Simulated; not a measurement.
# C$_{2}$H$_{6}$O···C$_{2}$H$_{6}$S (SMILES CCO.CSC): what the fields show

```xyz
18

C     0.2946   -0.9094   -2.3583
C    -0.5418    0.1221   -1.6352
O     0.2412    1.1631   -1.0725
H    -0.3368   -1.7128   -2.7464
H     1.0320   -1.3484   -1.6827
H     0.8269   -0.4669   -3.2066
H    -1.0595   -0.3381   -0.7907
H    -1.3034    0.5377   -2.3088
H     0.7223    1.5967   -1.7820
C    -1.0997    0.9234    2.1403
S    -0.6617   -0.8171    2.0470
C     1.1063   -0.6535    1.7698
H    -0.6228    1.4008    2.9988
H    -2.1816    0.9777    2.2668
H    -0.8167    1.4403    1.2217
H     1.5962   -0.1932    2.6305
H     1.5072   -1.6590    1.6363
H     1.2976   -0.0636    0.8718
```

Geometry: PBE0-D4/def2-TZVP.

Theory: RKS PBE0-D4/def2-TZVPPD.

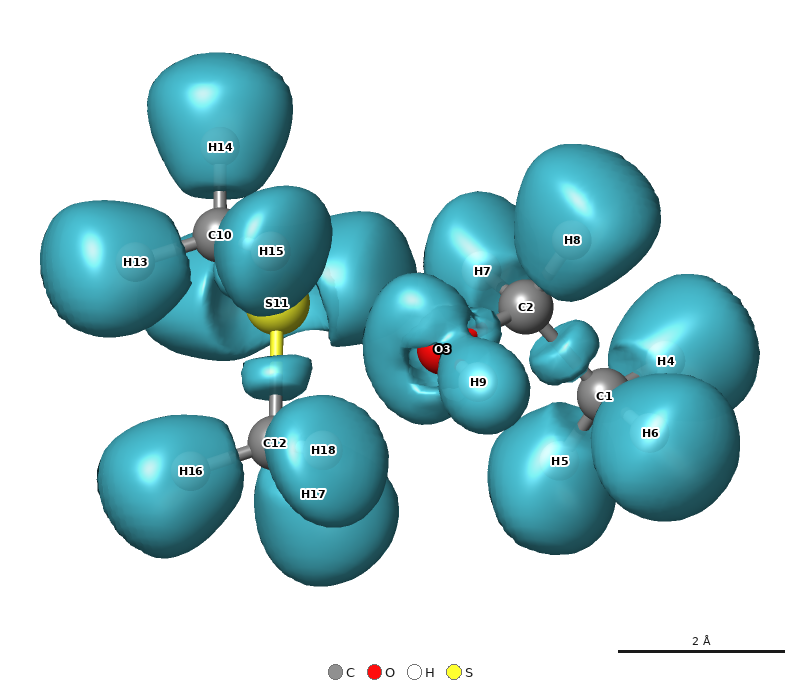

Figure 1. Isosurface of the ELF at 0.8 (cyan), seen at a tilt. Core shells and regions of very low density are left out.

Describe the localisation domains.

The ELF exceeds this value in one region between bonded C–C atoms (shared pairs), two regions between bonded C–S atoms (shared pairs), eleven regions around hydrogen nuclei, one lobe on S, pointing away from the bonds (lone pairs, which may merge into one lobe) and one joined region spread over several atoms (H, O), in which their bonds and any lone pairs are merged. Profiles from the grid: O3···H18 (2.53 Å): the ELF dips to about 0 between them: a non-bonded, intermolecular contact. C–O (1.42 Å): the ELF peaks at about 0.90 between the atoms, as expected for a shared but strongly polarised pair.

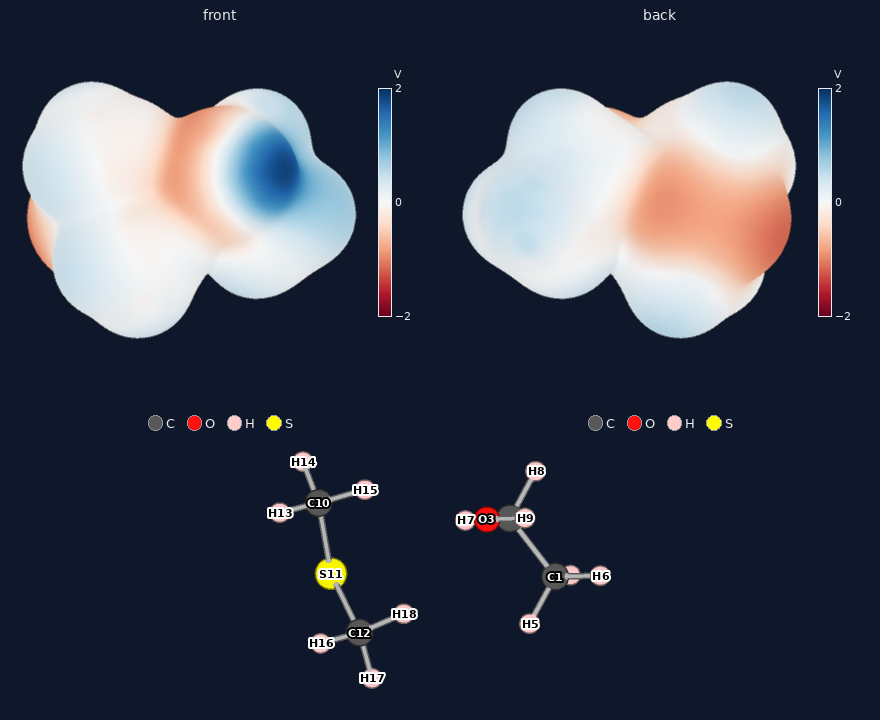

Figure 2. The electrostatic potential painted on the density surface at 0.001 e/bohr³, seen from the front and from behind; the colour scale runs from red (negative) to blue (positive). The bare structure is drawn below in the same view.

Which sites attract a positive test charge, and which a negative one?

A positive charge is drawn to the negative regions and a negative charge to the positive ones. The most negative region (about −1.1 V) lies over S11, the most positive (about +1.8 V) over H9.

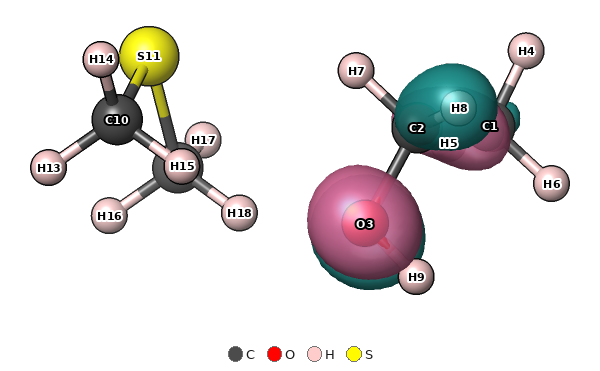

Figure 3. The HOMO−1 at ±0.2 Å⁻³ᐟ² (teal and pink are the two phases), seen from one side.

Describe this orbital and give its energy.

By Hirshfeld shares it lies mainly on O3 (about 60 %), C2 (about 15 %), C1 (about 10 %) and H8 (about 10 %). Its energy is −8.03 eV.

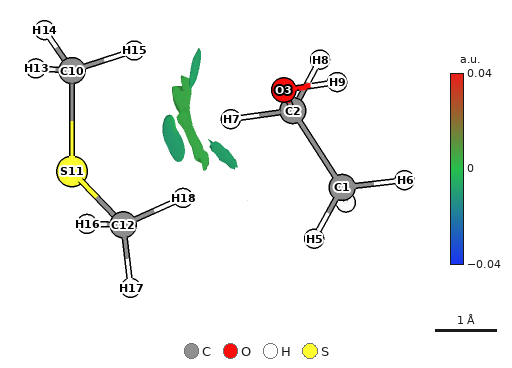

Figure 4. Non-covalent interaction (NCI) plot: the surface where the reduced density gradient is 0.5, for densities under 0.05 a.u., coloured by sign(λ₂)ρ; seen at a tilt.

Identify the weak interactions.

Between H7 on one side and S11 on the other: a weakly attractive contact (blue-green); between H18 on one side and O3 on the other: a weakly attractive contact (blue-green); between O3 and C2 on one side and S11 and C10 on the other: a weak contact (green); between H15 on one side and O3 on the other: a weak contact (green).

The PBE0-D4/def2-TZVPPD run behind this (18 atoms in its input) took 3.5 s of wall time on one NVIDIA H100 GPU, with 2 threads of AMD EPYC 7R13. Launch command: `dft run in.yaml --threads 2 --pin off --events-out ev --progress --plain --max-ram 22528MiB --backend cuda --devices 0, --max-vram 18GiB`. The host and GPU were shared with other jobs. The program was a development build.
